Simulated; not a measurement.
# Sb₂Se₃: electron bands

A single layer of Sb₂Se₃ with a hexagonal cell, 6.9 Å from its lowest to its highest nuclei; a = 4.063 Å in the plane. The bands below were taken from a PBE calculation by the program (a plane-wave cutoff of 420 eV and 6 × 6 × 1 k-points). Dots are the computed points. Zero is the top of the valence band.

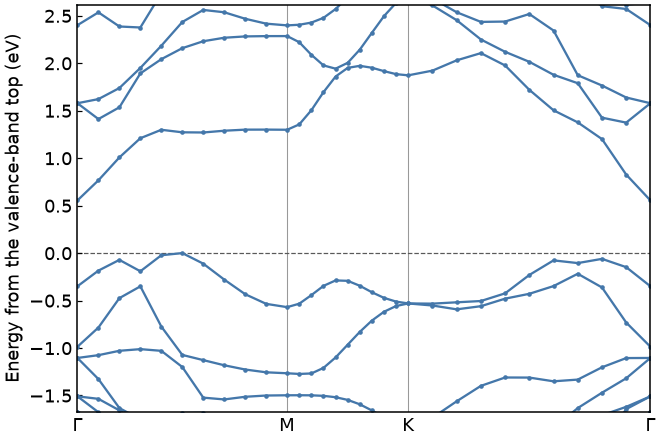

On the lines shown, the highest filled state is between Γ and M (about 50 % of the way from Γ), the lowest empty one at Γ. The gap between them is 0.55 eV and indirect; the smallest vertical gap is 0.90 eV, at Γ. Spin–orbit coupling is left out.

Run time: 6 s on 4 threads of Arm Neoverse V2, shared host (SCF and bands, PBE, Sb2Se3, 5 atoms, k-mesh 6×6×1, cutoff 420 eV).
